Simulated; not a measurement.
The calculation used the in-house radial solver at this level: scalar-relativistic Kohn-Sham, r2SCAN, spin-polarised, spherical densities, finite nucleus. The occupation of the 7s shell is varied from Db⁺ ([Rn] 5f14 6d3 7s1 (high spin)) to Db ([Rn] 5f14 6d3 7s2 (high spin)), with spherical fractional occupations. Wanted, and plotted below: the total energy less the straight line between the end points, and the eigenvalue of 7s↓ (the dashed line is minus the energy to take the whole electron out).

The curve is convex (below the straight line), with the largest deviation among the points computed, −0.57 eV, at 0.5. The end points differ by 7.88 eV, the energy to take the electron out. The eigenvalue, which is the slope of the energy (Janak's theorem), moves from −9.63 eV at 0.1 to −5.51 eV at 1; for a straight line it would stay constant, and a parabola would sag by an eighth of this change, scaled to a whole electron, 0.57 eV. Convexity is the delocalisation error: fractional charges are too low in energy.

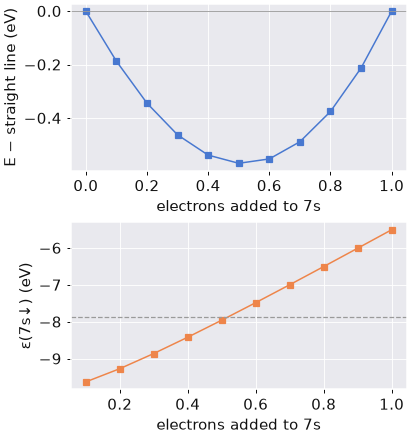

Time and hardware: 11 timed runs behind this needed 0.25 to 0.33 s of wall time each (median 0.26 s), on one thread (processor not recorded).
